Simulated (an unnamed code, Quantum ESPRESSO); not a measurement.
# 1T-HfS2, 1 layer, rectangular cell: the energy at a withheld member of a series

**Set-up.** Quantum ESPRESSO 7.5, PBE, GBRV ultrasoft. Cell and atoms are first relaxed; each strained cell is then held, the other axis too, and the atoms relax in it. A periodic run with 15 Å of vacuum in the starting cell gives the vacuum levels, and bands follow along a path. The series steps strain along the first axis. Energies count from the lowest.

```
strain along the first axis  energy (eV)
                       -4 %       0.0963
                       -3 %       0.0522
                       -2 %       0.0220
                       -1 %       0.0051
                        1 %       0.0069
                        2 %       0.0246
                        3 %       0.0524
                        4 %       0.0903
```

One more run was made and is withheld. What is the energy at 0 %?

By hand: The rows at -1 % and 1 % give a slope of (0.0069 − (0.0051))/(1 − (−1)) = 0.0009, so a straight line gives 0.0060 eV. A parabola through these and the row at -2 % gives 0.0001 eV.

**Check.** 0.0000 eV. The line misses by +0.0060 and the parabola by +0.0001 eV. The parabola does better.

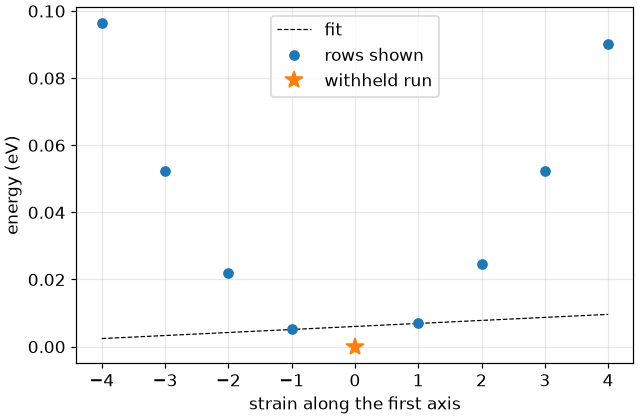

The rows shown, the fit and the withheld run.

Caveats: Semilocal gaps are too small; the 1×1 cell can't ripple over many cells under compression as a free sheet would. No spin-orbit coupling.

Wall times in the study that this comes from, which may hold more runs than are used here (PBE, HfS2, 6 atoms), all on 4 MPI ranks of Arm Neoverse V1, shared host:

| program | run | k-mesh | cutoff | runs | wall time |
| --- | --- | --- | --- | --- | --- |
| Quantum ESPRESSO's pw.x | relaxation of atoms | 8×4×1 | 50 Ry | 9 | 77 s to 11 min each |
| Quantum ESPRESSO's pw.x | SCF | 8×4×1 | 40 Ry | 9 | 52 to 69 s each |
| Quantum ESPRESSO's pp.x | post-processing | – | – | 9 | 1.4 to 1.5 s each |
| Quantum ESPRESSO's pw.x | bands at fixed density | – | 40 Ry | 9 | 87 to 96 s each |

Each time is that of one step. Some steps read the files of earlier runs, which need not all be listed here.

[Logs are printed without paths, hosts, clocks, repeated set-up lines and the standing remarks that a program may print on its own settings, such as how far it seeks lower states.]
